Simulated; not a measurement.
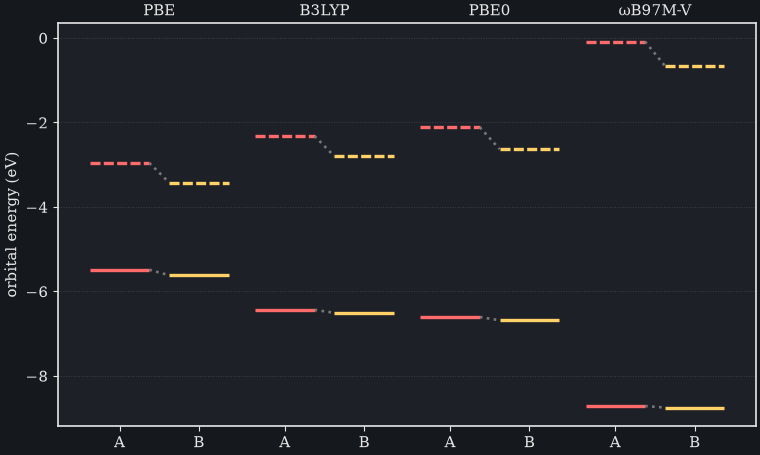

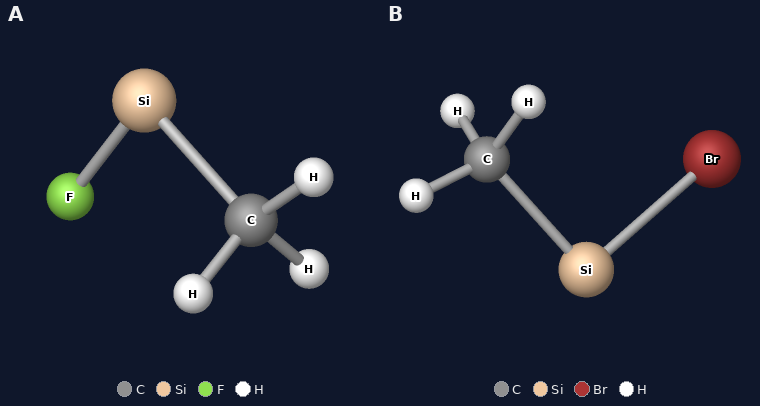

One change: A, CH₃FSi (SMILES C[Si]F), becomes B, CH₃BrSi (SMILES C[Si]Br). F on Si is replaced by Br. HOMO (solid) and LUMO (dashed) computed in def2-TZVPP at PBE0-D4/def2-TZVP geometries, both minima by their frequencies, gas phase.

**What does the change do to HOMO and LUMO?**

PBE: the HOMO falls by 0.13 eV, the LUMO falls by 0.46 eV, and the separation goes from 2.53 to 2.19 eV. B3LYP: the HOMO falls by 0.07 eV, the LUMO falls by 0.48 eV, and the separation goes from 4.12 to 3.70 eV. PBE0: the HOMO falls by 0.08 eV, the LUMO falls by 0.52 eV, and the separation goes from 4.49 to 4.05 eV. ωB97M-V: the HOMO falls by 0.04 eV, the LUMO falls by 0.57 eV, and the separation goes from 8.63 to 8.09 eV.

**Do the functionals agree on the effect?**

They agree on the direction for both levels; the HOMO shift lies between −0.13 and −0.04 eV and the LUMO shift between −0.57 and −0.46 eV, while the separations themselves differ by up to 6.1 eV between functionals.
